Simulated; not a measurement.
# CsNdBr4: one candidate of a structure search, part 2 of 3

Aim: relax a trial structure of CsNdBr4 and see where it ends.

DFT PBE, scalar-relativistic, plane waves, PAW; 4f electrons in the core of a trivalent norm-conserving potential.

### 3 A loose first relaxation

input.yaml, as its differences from that of step 2:

```diff
@@ -28 +28,6 @@
   eigenvalues: true
+relax:
+  adjacent_minimum: "off"
+  f_tol: 0.04
+  max_steps: 70
+  cell: { stress_tol: 0.4 }
```

The run is started by

```
$ dft run input.yaml --threads 1 --pin off --max-ram 2560MiB --backend cpu --events-out ev --progress --plain --runs-dir out
```

Log:

```text
Warning: RAYON_NUM_THREADS=1 ignored (pool sized by the plan → 1); use --threads N
Nd: read from a norm-conserving record beside PAW files; such a site has no one-centre terms, and under a hybrid no exact exchange with its core (scaled_semilocal), whatever hamiltonian.pseudopotentials.frozen_core_exchange says
Engine: dft, aarch64-unknown-linux-gnu
Pseudopotentials: kind: paw
Pseudopotential: Cs, paw, valence charge 9, recommended cutoff 420 eV (normal), Cs.paw
Pseudopotential: Nd, nc, valence charge 11, recommended cutoff 653.07327 eV (normal), <dir>
Pseudopotential: Br, paw, valence charge 7, recommended cutoff 420 eV (normal), Br.paw
Functional definition: PBE
  parameter kappa = 0.804
  parameter beta = 0.06672455060314922
  exchange = pbe_x(kappa = kappa, mu = beta*pi^2/3)
  correlation = pbe_c(beta = beta)
Crystal: 6 atoms, lattice volume = 382.407 Å³
Basis set: ecut = 660 eV, 14649 PW (Γ), exchange–correlation on 144×144×144 points (8 copies of the dense FFT grid, shifted against one another)
Bands: 30, of which v1, the nominal top of the filled ones, is band 24 counted from 1 (23 counted from 0)
Symmetry: 24 space group operations
Space group: F-43m (ITA 216), of the structure as read, at distance tolerance 7.3e-5 Å
k-points: 8 of 64 (time reversal used)
Non-local potential: Cs, projectors of the file, l = 0: 3, l = 1: 2, l = 2: 2, l = 3: 2
Non-local potential: Nd, projectors of the file, l = 0: 2, l = 1: 2, l = 2: 2, l = 3: 1
Non-local potential: Br, projectors of the file, l = 0: 2, l = 1: 2, l = 2: 2
PAW form: soft (Blöchl's): semilocal exchange-correlation on the pseudo side does not see the compensation charge
PAW one-centre angular grid: Cs, 194 points (default); XC on 64 Gauss nodes
PAW one-centre angular grid: Br, 110 points (default); XC on 64 Gauss nodes
Initial density: superposition of atomic densities (chi_scale 0.1, normalization cell, long waves kept (reshape's long-wave potential 0.03 eV rms))
Initial wavefunctions: pseudopotential atomic-orbital guess
Functional: x = pbe(κ = 0.804, μ = 0.2195149727645171), c = pbe(β = 0.06672455060314922)
SCF iter   1: F=—  HF=-17853.348962 eV  |F-HF|=—  |Δ(HF+E_count)|=         —  Δρ=1.23e-1  dr2=3.47e2  ethr=3.10e-3  ⟨swp⟩=7.4  Hψ=1191  notcnv=0
preconditioner: auto → LDOS  [metal: Δε(μ)=0.052 eV  Ē_g=5.134 eV  σ=0.100 eV  W_gap=0.29  n_scr=58 (ndim 8)  ℏωp=11.4 eV  f_vac=0.182  D(μ)=3.69/eV (n_scr^D=14)  β→1.0]
SCF iter   2: F=—  HF=-17880.320056 eV  |F-HF|=—  |Δ(HF+E_count)|=    2.70e1  Δρ=7.65e-2  dr2=7.75e1  ethr=3.10e-3  ⟨swp⟩=11.0  Hψ=1352  notcnv=0  defer=1
preconditioner: auto → Resta (q_TF=auto, 1.931 Å⁻¹)  ε∞=2.1  [insulator: Δε(μ)=5.577 eV  Ē_g=11.674 eV  σ=0.100 eV  W_gap=1.00  n_scr=58 (ndim 8)  ℏωp=12.3 eV  f_vac=0.225  D(μ)=0.00/eV (n_scr^D=0)  ε∞_Penn≈2.1  vacuum switching on, ρ_ref=9.9e-3 e/Å³  β→0.5]
SCF iter   3: F=—  HF=-17862.178007 eV  |F-HF|=—  |Δ(HF+E_count)|=    1.81e1  Δρ=4.42e-2  dr2=4.10e1  ethr=3.10e-3  ⟨swp⟩=6.1  Hψ=700  notcnv=0  defer=14
SCF iter   4: F=—  HF=-17854.289710 eV  |F-HF|=—  |Δ(HF+E_count)|=    7.89e0  Δρ=3.49e-2  dr2=2.89e1  ethr=3.10e-3  ⟨swp⟩=7.0  Hψ=801  notcnv=0  defer=10
SCF iter   5: F=—  HF=-17842.572663 eV  |F-HF|=—  |Δ(HF+E_count)|=    1.17e1  Δρ=1.84e-2  dr2=8.33e0  ethr=3.10e-3  ⟨swp⟩=4.5  Hψ=589  notcnv=0  defer=12
SCF iter   6: F=—  HF=-17875.802345 eV  |F-HF|=—  |Δ(HF+E_count)|=    3.32e1  Δρ=1.35e-1  dr2=4.42e2  ethr=3.10e-3  ⟨swp⟩=5.5  Hψ=1099  notcnv=0  defer=13  recentre
SCF iter   7: F=—  HF=-17841.235608 eV  |F-HF|=—  |Δ(HF+E_count)|=    3.46e1  Δρ=8.48e-3  dr2=1.26e0  ethr=3.10e-3  ⟨swp⟩=5.6  Hψ=755  notcnv=0  defer=2
SCF iter   8: F=—  HF=-17841.216892 eV  |F-HF|=—  |Δ(HF+E_count)|=   1.87e-2  Δρ=8.16e-3  dr2=1.31e0  ethr=2.63e-3  ⟨swp⟩=2.0  Hψ=315  notcnv=0
SCF iter   9: F=—  HF=-17841.367255 eV  |F-HF|=—  |Δ(HF+E_count)|=   1.50e-1  Δρ=1.15e-2  dr2=3.26e0  ethr=2.63e-3  ⟨swp⟩=1.0  Hψ=248  notcnv=0  recentre
SCF iter  10: F=—  HF=-17841.164960 eV  |F-HF|=—  |Δ(HF+E_count)|=   2.02e-1  Δρ=1.02e-2  dr2=2.13e0  ethr=2.63e-3  ⟨swp⟩=9.2  Hψ=1791  notcnv=0  defer=3
automatic band count: the SCF goes on with 36 bands, as 30 were too few: the levels above may hold too much charge
SCF iter  11: F=—  HF=-17841.209339 eV  |F-HF|=—  |Δ(HF+E_count)|=   4.44e-2  Δρ=7.96e-3  dr2=1.47e0  ethr=2.63e-3  ⟨swp⟩=1.0  Hψ=352  notcnv=0  defer=4
SCF iter  12: F=—  HF=-17841.144862 eV  |F-HF|=—  |Δ(HF+E_count)|=   6.45e-2  Δρ=4.39e-3  dr2=3.91e-1  ethr=2.63e-3  ⟨swp⟩=1.0  Hψ=271  notcnv=0  defer=4
SCF iter  13: F=—  HF=-17841.126386 eV  |F-HF|=—  |Δ(HF+E_count)|=   1.85e-2  Δρ=1.31e-3  dr2=8.77e-3  ethr=8.15e-4  ⟨swp⟩=1.0  Hψ=271  notcnv=0  defer=9
SCF iter  14: F=—  HF=-17841.133656 eV  |F-HF|=—  |Δ(HF+E_count)|=   7.27e-3  Δρ=4.14e-3  dr2=3.71e-1  ethr=1.83e-5  ⟨swp⟩=2.2  Hψ=484  notcnv=0  defer=9
SCF iter  15: F=—  HF=-17841.125640 eV  |F-HF|=—  |Δ(HF+E_count)|=   8.02e-3  Δρ=1.04e-3  dr2=2.06e-2  ethr=1.83e-5  ⟨swp⟩=1.2  Hψ=273  notcnv=0  defer=9
SCF iter  16: F=—  HF=-17841.126002 eV  |F-HF|=—  |Δ(HF+E_count)|=   3.62e-4  Δρ=1.35e-3  dr2=4.12e-2  ethr=1.83e-5  ⟨swp⟩=1.0  Hψ=271  notcnv=0  defer=9
SCF iter  17: F=—  HF=-17841.125087 eV  |F-HF|=—  |Δ(HF+E_count)|=   9.15e-4  Δρ=3.57e-4  dr2=2.56e-3  ethr=1.83e-5  ⟨swp⟩=1.0  Hψ=281  notcnv=0  defer=9
SCF iter  18: F=—  HF=-17841.125061 eV  |F-HF|=—  |Δ(HF+E_count)|=   2.61e-5  Δρ=8.88e-5  dr2=1.62e-4  ethr=5.34e-6  ⟨swp⟩=1.0  Hψ=271  notcnv=0  defer=9
SCF iter  19: F=—  HF=-17841.125053 eV  |F-HF|=—  |Δ(HF+E_count)|=   7.58e-6  Δρ=6.30e-5  dr2=8.08e-5  ethr=3.38e-7  ⟨swp⟩=2.0  Hψ=319  notcnv=0  defer=9
SCF iter  20: F=—  HF=-17841.124956 eV  |F-HF|=—  |Δ(HF+E_count)|=   9.72e-5  Δρ=3.21e-5  dr2=2.20e-5  ethr=1.68e-7  ⟨swp⟩=1.6  Hψ=314  notcnv=0  defer=9
SCF iter  21: F=—  HF=-17841.124955 eV  |F-HF|=—  |Δ(HF+E_count)|=   7.54e-7  Δρ=1.05e-5  dr2=2.15e-6  ethr=4.58e-8  ⟨swp⟩=1.8  Hψ=301  notcnv=0  defer=9
SCF iter  22: F=-17841.124955 eV  HF=-17841.124955 eV  |F-HF|=5.03e-8  |Δ(HF+E_count)|=   1.16e-7  Δρ=2.17e-6  dr2=5.86e-8  ethr=2.08e-10  ⟨swp⟩=11.5  Hψ=1342  notcnv=0
SCF 1 converged in 22 iterations: F = -17841.124955 eV  dr2 = 5.86e-8
relax step   1: F+E_penalty+E_count = -17841.12495494 eV  Δ(F+E_penalty+E_count) = +0.000e0 eV  max|allowed force component| = 1.338e0 eV/Å  Δτ_max = 0.0000 Å  P = +1.491 GPa  Ω = 382.407 Å³  (22 SCF iters, dr2 threshold 1.00e-7 eV, accepted)
Crystal: 6 atoms, lattice volume = 391.428 Å³
Basis set: ecut = 660 eV, 15065 PW (Γ), exchange–correlation on 144×144×144 points (8 copies of the dense FFT grid, shifted against one another)
Bands: 36, of which v1, the nominal top of the filled ones, is band 24 counted from 1 (23 counted from 0)
Initial density: handed on by an earlier stage of this run
Initial wavefunctions: those handed on with the density
SCF iter   1: F=—  HF=-17842.613290 eV  |F-HF|=—  |Δ(HF+E_count)|=         —  Δρ=1.48e-2  dr2=5.65e0  ethr=3.10e-3  ⟨swp⟩=9.2  Hψ=1207  notcnv=0  defer=1
preconditioner: auto → Resta (q_TF=auto, 1.923 Å⁻¹)  ε∞=4.9  [insulator: Δε(μ)=0.488 eV  Ē_g=5.194 eV  σ=0.100 eV  W_gap=1.00  n_scr=58 (ndim 8)  ℏωp=10.3 eV  f_vac=0.236  D(μ)=0.00/eV (n_scr^D=0)  ε∞_Penn≈4.9]
SCF iter   2: F=—  HF=-17845.772704 eV  |F-HF|=—  |Δ(HF+E_count)|=    3.16e0  Δρ=1.01e-1  dr2=2.37e2  ethr=3.10e-3  ⟨swp⟩=3.5  Hψ=559  notcnv=0  defer=39  recentre
preconditioner: auto → LDOS  [metal: Δε(μ)=0.022 eV  Ē_g=6.858 eV  σ=0.100 eV  W_gap=0.12  n_scr=58 (ndim 8)  ℏωp=11.6 eV  f_vac=0.235  D(μ)=23.36/eV (n_scr^D=258)  β→1.0]
SCF iter   3: F=—  HF=-17842.481894 eV  |F-HF|=—  |Δ(HF+E_count)|=    3.29e0  Δρ=1.38e-2  dr2=5.06e0  ethr=3.10e-3  ⟨swp⟩=3.2  Hψ=440  notcnv=0  defer=40
SCF iter   4: F=—  HF=-17842.198113 eV  |F-HF|=—  |Δ(HF+E_count)|=   2.84e-1  Δρ=1.06e-2  dr2=3.03e0  ethr=3.10e-3  ⟨swp⟩=1.0  Hψ=352  notcnv=0  defer=2
SCF iter   5: F=—  HF=-17842.051811 eV  |F-HF|=—  |Δ(HF+E_count)|=   1.46e-1  Δρ=1.09e-2  dr2=2.31e0  ethr=3.10e-3  ⟨swp⟩=1.0  Hψ=266  notcnv=0  defer=2
SCF iter   6: F=—  HF=-17842.013012 eV  |F-HF|=—  |Δ(HF+E_count)|=   3.88e-2  Δρ=2.82e-3  dr2=1.04e-1  ethr=3.10e-3  ⟨swp⟩=2.0  Hψ=297  notcnv=0  defer=2
SCF iter   7: F=—  HF=-17842.022940 eV  |F-HF|=—  |Δ(HF+E_count)|=   9.93e-3  Δρ=4.37e-3  dr2=3.60e-1  ethr=2.16e-4  ⟨swp⟩=2.1  Hψ=382  notcnv=0  defer=15
SCF iter   8: F=—  HF=-17842.016928 eV  |F-HF|=—  |Δ(HF+E_count)|=   6.01e-3  Δρ=2.90e-3  dr2=1.61e-1  ethr=2.16e-4  ⟨swp⟩=1.0  Hψ=273  notcnv=0  defer=15
SCF iter   9: F=—  HF=-17842.012983 eV  |F-HF|=—  |Δ(HF+E_count)|=   3.95e-3  Δρ=1.03e-3  dr2=2.23e-2  ethr=2.16e-4  ⟨swp⟩=1.0  Hψ=273  notcnv=0  defer=15
SCF iter  10: F=—  HF=-17842.012980 eV  |F-HF|=—  |Δ(HF+E_count)|=   3.85e-6  Δρ=9.14e-4  dr2=1.88e-2  ethr=4.64e-5  ⟨swp⟩=1.0  Hψ=273  notcnv=0  defer=15
SCF iter  11: F=—  HF=-17842.012609 eV  |F-HF|=—  |Δ(HF+E_count)|=   3.71e-4  Δρ=3.42e-4  dr2=2.50e-3  ethr=3.91e-5  ⟨swp⟩=1.0  Hψ=273  notcnv=0  defer=15
SCF iter  12: F=—  HF=-17842.012566 eV  |F-HF|=—  |Δ(HF+E_count)|=   4.26e-5  Δρ=3.07e-5  dr2=8.10e-6  ethr=5.20e-6  ⟨swp⟩=1.6  Hψ=285  notcnv=0  defer=15
SCF iter  13: F=—  HF=-17842.012458 eV  |F-HF|=—  |Δ(HF+E_count)|=   1.08e-4  Δρ=5.62e-5  dr2=6.51e-5  ethr=1.69e-8  ⟨swp⟩=2.0  Hψ=425  notcnv=0  defer=15
SCF iter  14: F=-17842.012458 eV  HF=-17842.012458 eV  |F-HF|=3.04e-8  |Δ(HF+E_count)|=   4.41e-8  Δρ=2.05e-6  dr2=2.94e-8  ethr=1.25e-9  ⟨swp⟩=11.8  Hψ=1617  notcnv=0
SCF 2 converged in 14 iterations: F = -17842.012458 eV  dr2 = 2.94e-8
relax step   2: F+E_penalty+E_count = -17842.01245763 eV  Δ(F+E_penalty+E_count) = -8.875e-1 eV  max|allowed force component| = 2.945e-2 eV/Å  Δτ_max = 0.1949 Å  P = +0.646 GPa  Ω = 391.428 Å³  energy of the carried Pulay correction = -2.508e-5 eV  (14 SCF iters, dr2 threshold 6.00e-7 eV, accepted)
Crystal: 6 atoms, lattice volume = 401.030 Å³
Basis set: ecut = 660 eV, 15473 PW (Γ), exchange–correlation on 144×144×144 points (8 copies of the dense FFT grid, shifted against one another)
iter 1 solved again at ethr=5.83e-4 eV; its pass at ethr=3.10e-3 eV (dr2=2.80e-1 eV) is discarded
SCF iter   1: F=—  HF=-17842.054558 eV  |F-HF|=—  |Δ(HF+E_count)|=         —  Δρ=3.39e-3  dr2=2.80e-1  ethr=5.83e-4  ⟨swp⟩=2.0  Hψ=1383  notcnv=0
preconditioner: auto → LDOS  [metal: Δε(μ)=0.089 eV  Ē_g=4.800 eV  σ=0.100 eV  W_gap=0.46  n_scr=58 (ndim 8)  ℏωp=10.2 eV  f_vac=0.253  D(μ)=9.44/eV (n_scr^D=58)  β→1.0]
SCF iter   2: F=—  HF=-17842.052624 eV  |F-HF|=—  |Δ(HF+E_count)|=   1.93e-3  Δρ=5.02e-3  dr2=6.29e-1  ethr=5.83e-4  ⟨swp⟩=2.0  Hψ=331  notcnv=0
SCF iter   3: F=—  HF=-17842.044869 eV  |F-HF|=—  |Δ(HF+E_count)|=   7.75e-3  Δρ=9.39e-4  dr2=2.23e-2  ethr=5.83e-4  ⟨swp⟩=2.0  Hψ=326  notcnv=0
SCF iter   4: F=—  HF=-17842.045096 eV  |F-HF|=—  |Δ(HF+E_count)|=   2.27e-4  Δρ=2.19e-4  dr2=1.08e-3  ethr=4.64e-5  ⟨swp⟩=1.0  Hψ=288  notcnv=0
SCF iter   5: F=—  HF=-17842.045111 eV  |F-HF|=—  |Δ(HF+E_count)|=   1.47e-5  Δρ=2.57e-4  dr2=1.68e-3  ethr=2.25e-6  ⟨swp⟩=2.5  Hψ=434  notcnv=0
SCF iter   6: F=—  HF=-17842.045124 eV  |F-HF|=—  |Δ(HF+E_count)|=   1.35e-5  Δρ=2.55e-5  dr2=4.48e-6  ethr=2.25e-6  ⟨swp⟩=1.0  Hψ=288  notcnv=0
SCF iter   7: F=—  HF=-17842.045039 eV  |F-HF|=—  |Δ(HF+E_count)|=   8.50e-5  Δρ=1.32e-5  dr2=1.27e-6  ethr=1.25e-9  ⟨swp⟩=10.6  Hψ=1634  notcnv=0
SCF iter   8: F=-17842.045040 eV  HF=-17842.045040 eV  |F-HF|=5.30e-9  |Δ(HF+E_count)|=   9.39e-7  Δρ=9.03e-6  dr2=3.62e-7  ethr=1.25e-9  ⟨swp⟩=7.0  Hψ=1284  notcnv=0
SCF 3 converged in 8 iterations: F = -17842.045040 eV  dr2 = 3.62e-7
relax step   3: F+E_penalty+E_count = -17842.04504029 eV  Δ(F+E_penalty+E_count) = -3.258e-2 eV  max|allowed force component| = 2.559e-2 eV/Å  Δτ_max = 0.0031 Å  P = +0.428 GPa  Ω = 401.030 Å³  energy of the carried Pulay correction = -5.113e-5 eV  (8 SCF iters, dr2 threshold 6.00e-7 eV, accepted)
[... 15 lines left out ...]
relax step   4: F+E_penalty+E_count = -17842.07590772 eV  Δ(F+E_penalty+E_count) = -3.087e-2 eV  max|allowed force component| = 1.054e-2 eV/Å  Δτ_max = 0.0094 Å  P = +0.056 GPa  Ω = 421.551 Å³  energy of the carried Pulay correction = -1.047e-4 eV  (10 SCF iters, dr2 threshold 4.57e-7 eV, accepted)
Initial wavefunctions: pseudopotential atomic-orbital guess (no wavefunctions were taken with the density)
iter 1 solved again at ethr=4.95e-6 eV; its pass at ethr=3.10e-3 eV (dr2=2.38e-3 eV) is discarded
SCF iter   1: F=—  HF=-17842.076121 eV  |F-HF|=—  |Δ(HF+E_count)|=         —  Δρ=1.26e-5  dr2=3.42e-7  ethr=4.95e-6  ⟨swp⟩=3.0  Hψ=2286  notcnv=0
eigensolver tolerance schedule: the retry pair's looser diagonalisation over-reported the residual by 6944.62 of it (diagonalisation noise at an unbounded share of the residual, at the tolerance the schedule requests for it); recorded, not acted on — ethr = c·dr2/N_el stays at c = 1.0e-1
preconditioner: auto → LDOS  [metal: Δε(μ)=0.066 eV  Ē_g=4.672 eV  σ=0.100 eV  W_gap=0.34  n_scr=58 (ndim 8)  ℏωp=9.9 eV  f_vac=0.262  D(μ)=16.55/eV (n_scr^D=136)  β→1.0]
SCF iter   2: F=—  HF=-17842.076019 eV  |F-HF|=—  |Δ(HF+E_count)|=   1.02e-4  Δρ=8.76e-6  dr2=5.85e-7  ethr=7.13e-10  ⟨swp⟩=4.0  Hψ=797  notcnv=0
SCF iter   3: F=—  HF=-17842.076019 eV  |F-HF|=—  |Δ(HF+E_count)|=   2.73e-8  Δρ=4.30e-6  dr2=1.94e-7  ethr=7.13e-10  ⟨swp⟩=2.0  Hψ=442  notcnv=0
SCF iter   4: F=—  HF=-17842.076019 eV  |F-HF|=—  |Δ(HF+E_count)|=   1.83e-8  Δρ=3.06e-6  dr2=4.53e-8  ethr=4.05e-10  ⟨swp⟩=1.0  Hψ=288  notcnv=0
SCF iter   5: F=—  HF=-17842.076019 eV  |F-HF|=—  |Δ(HF+E_count)|=   3.45e-8  Δρ=3.31e-6  dr2=9.25e-8  ethr=9.43e-11  ⟨swp⟩=2.4  Hψ=533  notcnv=0
SCF iter   6: F=—  HF=-17842.076019 eV  |F-HF|=—  |Δ(HF+E_count)|=   5.22e-9  Δρ=2.11e-6  dr2=1.46e-8  ethr=9.43e-11  ⟨swp⟩=2.0  Hψ=298  notcnv=0
SCF iter   7: F=—  HF=-17842.076019 eV  |F-HF|=—  |Δ(HF+E_count)|=   9.27e-9  Δρ=9.15e-7  dr2=4.21e-9  ethr=3.03e-11  ⟨swp⟩=2.1  Hψ=499  notcnv=0
SCF iter   8: F=-17842.076019 eV  HF=-17842.076019 eV  |F-HF|=2.76e-10  |Δ(HF+E_count)|=  4.51e-10  Δρ=2.00e-7  dr2=3.84e-10  ethr=8.00e-12  ⟨swp⟩=7.4  Hψ=1188  notcnv=0
SCF 5 converged in 8 iterations: F = -17842.076019 eV  dr2 = 3.84e-10
relax step   5: F+E_penalty+E_count = -17842.07601941 eV  Δ(F+E_penalty+E_count) = -1.117e-4 eV  max|allowed force component| = 1.047e-2 eV/Å  Δτ_max = 0.0000 Å  P = +0.056 GPa  Ω = 421.551 Å³  stress off target by 5.61e-2 GPa  SCF on the basis re-selected at this cell (its energy is not comparable with the rows above)  (8 SCF iters)
basis re-selected at this cell: Δ(F+E_penalty+E_count) = -1.117e-4 eV, ΔP = +0.000 GPa vs the last step (what re-selecting the basis moved, of the pressure what is left beyond the Pulay correction that the steps carried, after the strain that the cell walked since its last selection, with what the two solves' SCF thresholds leave and, on support functions, any second-order correction that the steps lacked; it is no measure of the basis error at this ecutwfc). This SCF's stress stands 5.61e-2 GPa from its target on what of the cell is left free (relax.cell.stress_tol is 4.00e-1 GPa) and its largest allowed force component is 1.05e-2 eV/Å (relax.f_tol is 4.00e-2 eV/Å): within both
SCF converged after 8 iterations
Free energy (F): -17842.076019 eV
Harris-Foulkes:  -17842.076019 eV  (|F-HF|=2.76e-10)
Internal energy: -17841.993373 eV  (E = F + TS)
E sigma→0 (E₀):  -17842.034696 eV
Entropy (-TS):   -0.082647 eV (-13.774 meV/atom)
Fermi energy:    -0.027236 eV
--- Per-component energies (eV) ---
  E_band       = -428.876000
  E_kinetic    = 909.039437
  E_local      = -2828.981668  (includes V_loc(G=0)·N_el)
  E_nonlocal   = 362.937712
  E_hartree    = 953.095517
  E_xc         = -1479.097222
  E_vxc        = -710.188919  (∫ρ·V_xc dr)
  E_paw        = -14053.975661  (= ΣΔE_a)
  E_vpaw       = -67.873483  (= ΣTr[D̂ρ^β])
  E_aug_tail   = 0.000000  (compensation charges beyond the density's cutoff)
  E_ewald      = -1705.011488
  E_smearing   = -0.082647  (= −TS)
  E_closure    = 0.000000  (closes the sum)
  Σ components = -17842.076019   (vs F -17842.076019, Δ=0.00e0)
--- Forces (eV/Å), atoms counted from 1 ---
  atom   1  Cs     0.00000000    -0.00000000    -0.00000000
  atom   2  Nd     0.00000000    -0.00000000    -0.00000000
  atom   3  Br    -0.01046549    -0.01046549    -0.01046549
  atom   4  Br     0.01046549     0.01046549    -0.01046549
  atom   5  Br     0.01046549    -0.01046549     0.01046549
  atom   6  Br    -0.01046549     0.01046549     0.01046549
  max |Σ_I F_I| component: 5.55e-17 eV/Å
--- Stress (GPa, compression-positive) ---
        0.056073      -0.000000      -0.000000
       -0.000000       0.056073       0.000000
       -0.000000      -0.000000       0.056073
  P = ⅓ Tr σ = 0.0561 GPa (0.561 kbar)
--- Band table (eV; the first three rows and the last of 8) ---
  k-point 0: bands = ["-41.4069", "-22.3207", "-22.3207", "-22.3207", "-19.8817", "-13.4262", "-13.0299", "-13.0299", "-13.0299", "-6.8924", "-6.8924", "-6.8924", "-2.5855", "-1.6371", "-1.6371", "-1.6371", "-1.5721", "-1.5721", "-0.4303", "-0.4303", "-0.4303", "-0.2541", "-0.2541", "-0.2541", "0.0404", "0.0941", "0.0941", "0.0941", "0.1305", "0.1305", "3.5207", "3.5207", "3.5207", "5.1629", "6.1701", "6.1701"]
  k-point 1: bands = ["-41.4069", "-22.3207", "-22.3207", "-22.3207", "-19.8816", "-13.4550", "-13.0300", "-13.0300", "-12.9955", "-6.9176", "-6.8893", "-6.8893", "-2.4664", "-1.7426", "-1.6850", "-1.6850", "-1.5134", "-1.5134", "-0.5387", "-0.5387", "-0.4295", "-0.4202", "-0.2089", "-0.2089", "0.0772", "0.1043", "0.1043", "0.1510", "0.1510", "0.3170", "3.1697", "3.5766", "3.5766", "5.5683", "6.1222", "6.1222"]
  k-point 2: bands = ["-41.4069", "-22.3207", "-22.3207", "-22.3207", "-19.8814", "-13.4801", "-13.0302", "-13.0302", "-12.9649", "-6.9423", "-6.8861", "-6.8861", "-2.3186", "-1.8681", "-1.7105", "-1.7105", "-1.4773", "-1.4773", "-0.6103", "-0.6103", "-0.5008", "-0.4286", "-0.2072", "-0.2072", "0.0842", "0.1290", "0.1290", "0.1642", "0.1642", "0.4647", "2.9411", "3.6335", "3.6335", "5.4912", "6.1359", "6.1359"]
  k-point 7: bands = ["-41.4069", "-22.3207", "-22.3207", "-22.3207", "-19.8814", "-13.4953", "-13.0306", "-13.0305", "-12.9455", "-6.9645", "-6.8818", "-6.8802", "-2.2165", "-1.8298", "-1.8062", "-1.7763", "-1.5030", "-1.4290", "-0.6311", "-0.5946", "-0.5210", "-0.4789", "-0.1519", "-0.0583", "0.0552", "0.0992", "0.1051", "0.1231", "0.1561", "0.4292", "3.3453", "3.4142", "3.4655", "5.6101", "6.1542", "6.2056"]
--- Relaxed structure (4 steps of the walk, 4 accepted, 1 SCFs on fresh bases) ---
  F+E_penalty+E_count = -17842.07601941 eV   max|allowed force component| = 1.047e-2 eV/Å   (the final SCF, on the basis selected at the relaxed cell)
  cell:  # Å, volume = 421.5514 Å³
    - [5.704428221202641e-33, 5.951231599628759, 5.951231599628759]
    - [5.951231599628759, -3.245115063450379e-33, 5.951231599628759]
    - [5.951231599628759, 5.951231599628759, 7.770442350165775e-34]
  atoms:
    - { symbol: Cs, position: [0.5, 0.5, 0.5] }
    - { symbol: Nd, position: [0.25, 0.25, 0.25] }
    - { symbol: Br, position: [0.6506951069968184, 0.6506951069968184, 0.6506951069968184] }
    - { symbol: Br, position: [0.6506951069968184, 0.6506951069968184, 0.047914679009544714] }
    - { symbol: Br, position: [0.6506951069968184, 0.047914679009544714, 0.6506951069968184] }
    - { symbol: Br, position: [0.047914679009544714, 0.6506951069968184, 0.6506951069968184] }
```

Wall time 2.4 min (1 thread of Arm Neoverse V1, shared host); peak memory 0.8 GiB.

The steps of the relaxation:

| step | E - E(step 1) (eV/cell) | largest force component (eV/Å) | pressure (GPa) | volume (Å³) |
| --- | --- | --- | --- | --- |
| 1 | 0.0000 | 1.3382 | 1.49 | 382.41 |
| 2 | -0.8875 | 0.0295 | 0.65 | 391.43 |
| 3 | -0.9201 | 0.0256 | 0.43 | 401.03 |
| 4 | -0.9510 | 0.0105 | 0.06 | 421.55 |
| 5 | -0.9511 | 0.0105 | 0.06 | 421.55 |

Step 1 is the start. Step 5 repeats the geometry before it on a plane-wave basis chosen anew for that cell, so its energy need not be comparable with the rows above.

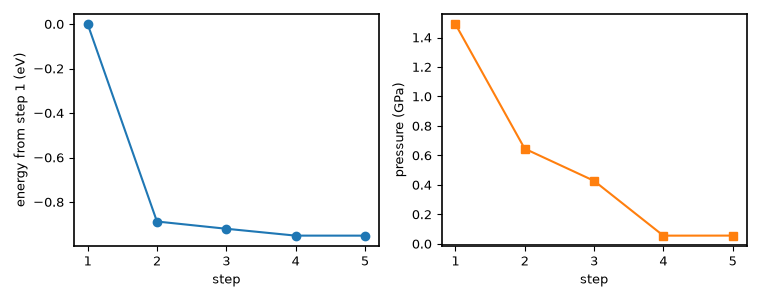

Energy and pressure along the relaxation.

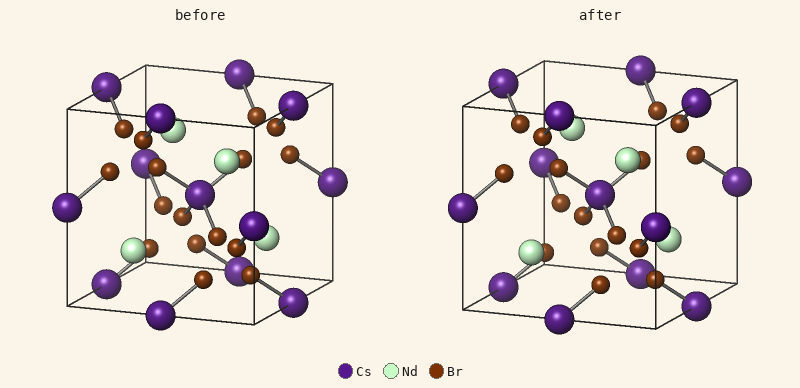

The structure before (left) and after (right) the relaxation, drawn at the same scale.

Lengths and angles in the start's conventional setting:

|  | before | after | change |
| --- | --- | --- | --- |
| a (Å) | 11.522 | 11.902 | +3.3 % |
| b (Å) | 11.522 | 11.902 | +3.3 % |
| c (Å) | 11.522 | 11.902 | +3.3 % |
| volume (Å³/atom) | 63.73 | 70.26 | +10.2 % |
| shortest distance (Å) | 2.897 | 3.107 | +7.2 % |
| space group (0.01 Å) | F-43m | F-43m | same |

The run keeps the 24 symmetry operations of the start, so it could not have lowered the symmetry.

[end of part 2 of 3]
